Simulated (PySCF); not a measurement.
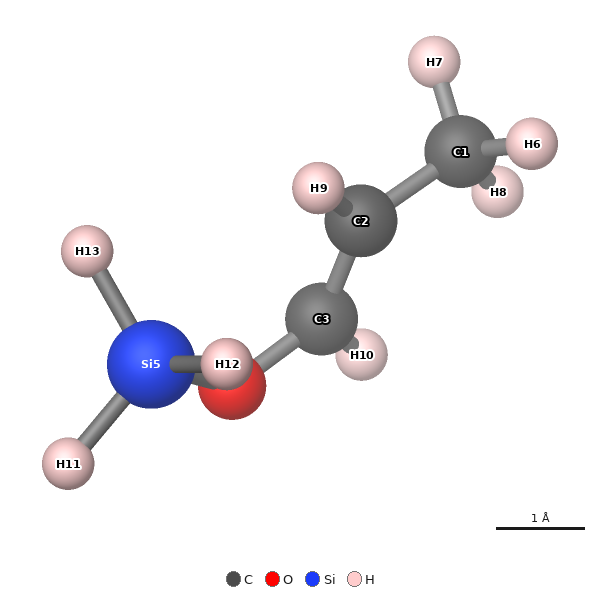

Fig. 1: The structure as given in the input (ball-and-stick view, seen at a tilt; atoms are numbered from 1 in the order of the input). Bond lengths as drawn: C–C 1.34 to 1.49 Å, C–H 1.10 Å, C–O 1.35 Å, H–Si 1.49 Å and O–Si 1.68 Å.

**C3H8OSi: one change and its effect**

System: C3H8OSi.
Method of the first run: GIAO PBE0/STO-3G NMR shielding, non-relativistic, gas phase (PySCF 2.14.0).

The geometry comes from this level: PBE0-D3(BJ)/def2-SVP. Text and figures count atoms from 1; the logs count them from 0 in places.

The input, the first run:
```
{"job": {"kind": "nmr", "xc": "PBE0", "basis": "STO-3G", "pop": true}, "charge": 0, "multiplicity": 1}
C     -2.242045     0.112852     0.345289
C     -0.758859     0.116491     0.175251
C     -0.078763    -0.859747    -0.436453
O      1.257745    -0.918048    -0.624718
Si     2.387270     0.243624    -0.184959
H     -2.707286     0.992631    -0.130262
H     -2.528116     0.140806     1.410198
H     -2.695438    -0.786030    -0.099195
H     -0.210328     0.976002     0.582221
H     -0.588017    -1.736118    -0.854177
H      3.694005    -0.284595    -0.654992
H      2.077885     1.548288    -0.843057
H      2.399765     0.431996     1.296668
```

The first line tells a small driver script what to run in PySCF; the rest is the geometry in Å.

Command:
```bash
OMP_NUM_THREADS=1 python <driver script> task.json out
```

Hardware: 1 CPU thread, shared host.

Output (the first run):
```
coarse grid: 10928 points
cycle   1  E = -477.6475870468  dE =  3.510e-01  |g| = 4.786e-01  |ddm| = 4.346e+00
cycle   2  E = -477.5722158558  dE =  7.537e-02  |g| = 7.492e-01  |ddm| = 1.571e+00
cycle   3  E = -477.7223269534  dE = -1.501e-01  |g| = 1.321e-01  |ddm| = 9.852e-01
cycle   4  E = -477.7272206822  dE = -4.894e-03  |g| = 4.744e-02  |ddm| = 2.280e-01
cycle   5  E = -477.7279091481  dE = -6.885e-04  |g| = 9.012e-03  |ddm| = 6.939e-02
cycle   6  E = -477.7279367650  dE = -2.762e-05  |g| = 6.985e-04  |ddm| = 1.294e-02
cycle   7  E = -477.7279368963  dE = -1.314e-07  |g| = 2.364e-04  |ddm| = 9.064e-04
final grid: 99736 points
cycle   8  E = -477.6924688097  dE = -1.910e-06  |g| = 4.893e-03  |ddm| = 1.354e-02
cycle   9  E = -477.6924609026  dE =  7.907e-06  |g| = 6.983e-03  |ddm| = 1.545e-02
cycle  10  E = -477.6924757745  dE = -1.487e-05  |g| = 1.135e-03  |ddm| = 1.012e-02
cycle  11  E = -477.6924761754  dE = -4.009e-07  |g| = 1.264e-04  |ddm| = 1.504e-03
cycle  12  E = -477.6924761803  dE = -4.823e-09  |g| = 1.168e-05  |ddm| = 1.691e-04
cycle  13  E = -477.6924761803  dE = -4.184e-11  |g| = 4.721e-06  |ddm| = 2.307e-05
converged SCF energy = -477.6924761803

GIAO shielding tensors (ppm)
atom      isotropic    diamagn.    paramagn.     s11        s22        s33       span
  0 C      213.751     243.271     -29.520    204.469    209.938    226.846     22.377
  1 C      145.636     256.686    -111.049     71.563    158.248    207.098    135.535
  2 C      115.061     256.480    -141.419     42.009    137.802    165.371    123.362
  3 O      342.779     373.835     -31.056    162.672    412.854    452.810    290.138
  4 Si     561.360     867.932    -306.571    519.205    522.675    642.200    122.995
  5 H       31.581      29.569       2.012     27.086     28.383     39.275     12.189
  6 H       31.580      29.520       2.059     27.085     28.363     39.290     12.205
  7 H       31.435      30.153       1.282     26.554     30.006     37.745     11.191
  8 H       29.398      36.164      -6.766     25.768     29.722     32.703      6.934
  9 H       27.090      32.010      -4.921     23.975     27.126     30.168      6.194
 10 H       29.783      29.659       0.125     25.967     27.301     36.082     10.115
 11 H       29.921      31.805      -1.884     26.296     27.868     35.597      9.301
 12 H       29.894      31.734      -1.841     26.281     27.802     35.598      9.317
```

The input of the second run differs as follows (lines with − go, lines with + come):
```diff
-"basis": "STO-3G"
+"basis": "6-31G"
```

Predict how the results change.

The total energy of the second run is 3565.4 kcal/mol lower, which measures the change of settings and not a stability. The HOMO goes from −3.52 to −6.27 eV. The LUMO goes from 4.49 to 0.58 eV. The dipole moment goes from 1.00 to 1.25 D. Of all shieldings, the largest change is that of Si5, by −110.7 ppm. The SCF takes 14 iterations against 13. The basis functions go from 37 to 65.

Output (the second run):
```
coarse grid: 10928 points
cycle   1  E = -483.3499125152  dE =  4.850e-01  |g| = 5.911e-01  |ddm| = 3.174e+00
cycle   2  E = -483.2545239746  dE =  9.539e-02  |g| = 9.238e-01  |ddm| = 1.478e+00
cycle   3  E = -483.4222024332  dE = -1.677e-01  |g| = 1.161e-01  |ddm| = 9.713e-01
cycle   4  E = -483.4251395970  dE = -2.937e-03  |g| = 4.392e-02  |ddm| = 1.613e-01
cycle   5  E = -483.4256044462  dE = -4.648e-04  |g| = 1.418e-02  |ddm| = 5.032e-02
cycle   6  E = -483.4256593138  dE = -5.487e-05  |g| = 1.230e-03  |ddm| = 1.481e-02
cycle   7  E = -483.4256597865  dE = -4.727e-07  |g| = 3.001e-04  |ddm| = 2.091e-03
final grid: 99736 points
cycle   8  E = -483.3742713426  dE = -5.729e-06  |g| = 7.301e-03  |ddm| = 1.432e-02
cycle   9  E = -483.3742568808  dE =  1.446e-05  |g| = 1.114e-02  |ddm| = 1.645e-02
cycle  10  E = -483.3742829123  dE = -2.603e-05  |g| = 1.674e-03  |ddm| = 1.115e-02
cycle  11  E = -483.3742836196  dE = -7.073e-07  |g| = 1.578e-04  |ddm| = 1.727e-03
cycle  12  E = -483.3742836250  dE = -5.416e-09  |g| = 6.602e-05  |ddm| = 2.066e-04
cycle  13  E = -483.3742836262  dE = -1.127e-09  |g| = 1.112e-05  |ddm| = 7.617e-05
cycle  14  E = -483.3742836262  dE = -4.081e-11  |g| = 2.305e-06  |ddm| = 1.794e-05
converged SCF energy = -483.3742836262

GIAO shielding tensors (ppm)
atom      isotropic    diamagn.    paramagn.     s11        s22        s33       span
  0 C      184.487     245.651     -61.164    173.196    180.437    199.828     26.633
  1 C       99.574     257.246    -157.672     17.905    113.080    167.737    149.833
  2 C       57.423     249.752    -192.329    -33.542     88.917    116.894    150.436
  3 O      259.357     401.164    -141.807    155.562    278.324    344.186    188.624
  4 Si     450.636     879.989    -429.353    408.167    411.300    532.443    124.276
  5 H       30.930      28.604       2.326     26.632     28.853     37.306     10.674
  6 H       30.924      28.579       2.346     26.619     28.821     37.333     10.714
  7 H       31.116      29.107       2.009     27.182     30.032     36.134      8.952
  8 H       28.026      33.160      -5.134     24.984     27.729     31.364      6.380
  9 H       25.808      29.855      -4.047     22.307     26.710     28.407      6.100
 10 H       27.566      29.240      -1.674     23.686     25.969     33.043      9.357
 11 H       27.481      29.099      -1.618     24.079     25.847     32.519      8.440
 12 H       27.454      29.084      -1.630     24.012     25.785     32.566      8.554
```

The two runs side by side:

```csv
quantity,the first run,the second run
outcome,converged,converged
total energy (hartree),−477.692476,−483.374284
HOMO (eV),−3.52,−6.27
LUMO (eV),4.49,0.58
dipole moment (D),1.00,1.25
shielding of C1 (ppm),213.8,184.5
shielding of C2 (ppm),145.6,99.6
shielding of C3 (ppm),115.1,57.4
shielding of O4 (ppm),342.8,259.4
shielding of Si5 (ppm),561.4,450.6
shielding of H12 (ppm),29.9,27.5
shielding of H13 (ppm),29.9,27.5
SCF iterations,13,14
basis functions,37,65
wall time (shared host),2.6 s,4.9 s
```

Hardware for the timed runs behind this: one thread of Arm Neoverse V2. The machines were shared with other jobs.
